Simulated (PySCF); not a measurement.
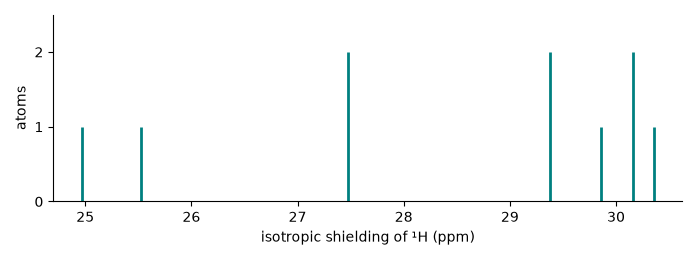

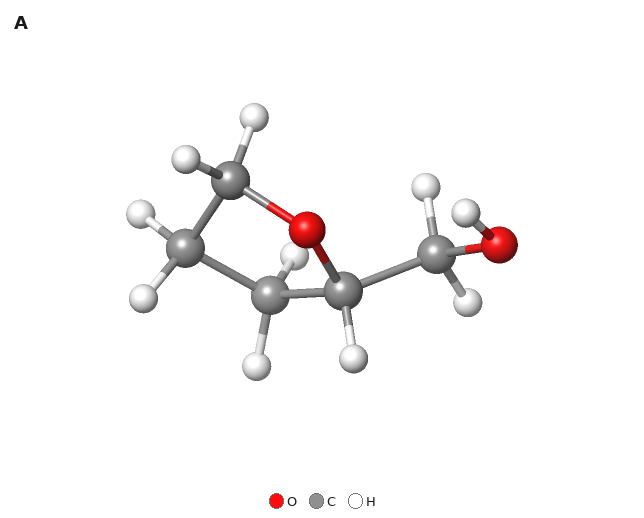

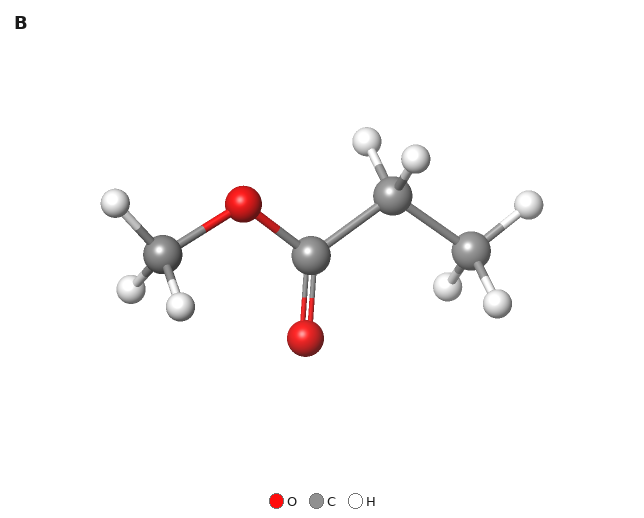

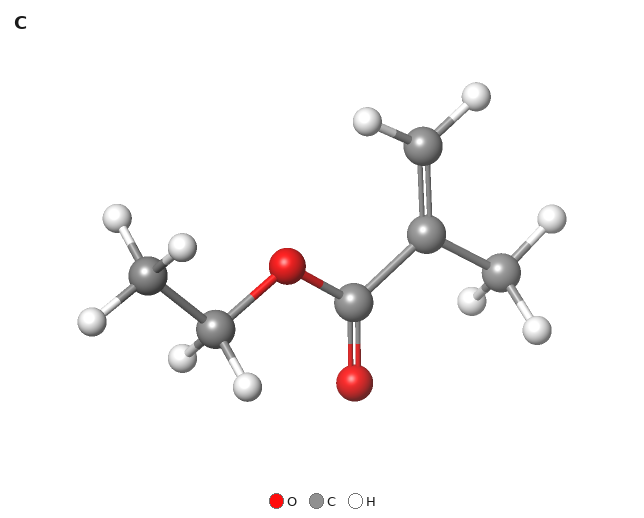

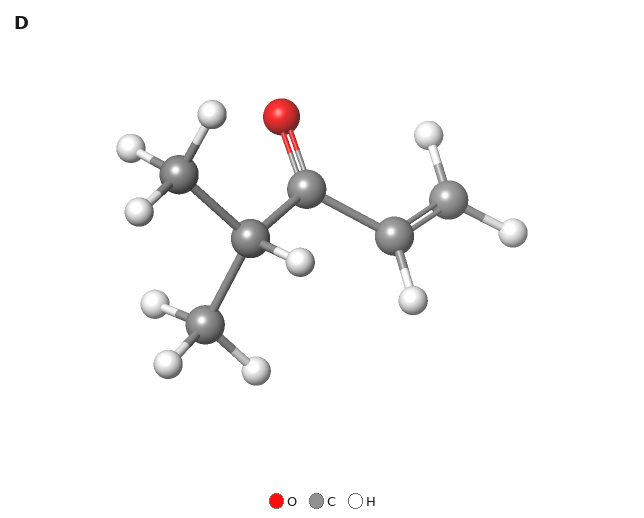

The sticks are computed shieldings of one of the molecules, for one fixed geometry (PBE0-D3(BJ)/def2-TZVP) with near-equal lines merged to their mean. Low shielding means a high chemical shift. Method: GIAO PBE0/pcSseg-2 NMR shielding, non-relativistic, gas phase (PySCF 2.14.0).

### Match the spectrum to a structure.

C, `C=C(C)C(=O)OCC`. Its 10 H atoms give lines at 24.97, 25.53, 27.48 (2 atoms), 29.38 (2 atoms), 29.86, 30.16 (2 atoms), 30.35 ppm.

Timing: 4 timed runs behind this (PBE0/pcSseg-2 NMR shielding; inputs of 14 to 18 atoms) took 38 to 80 s of wall time each, on 2 threads of various AMD EPYC and Intel Xeon processors. The hosts were shared with other jobs.
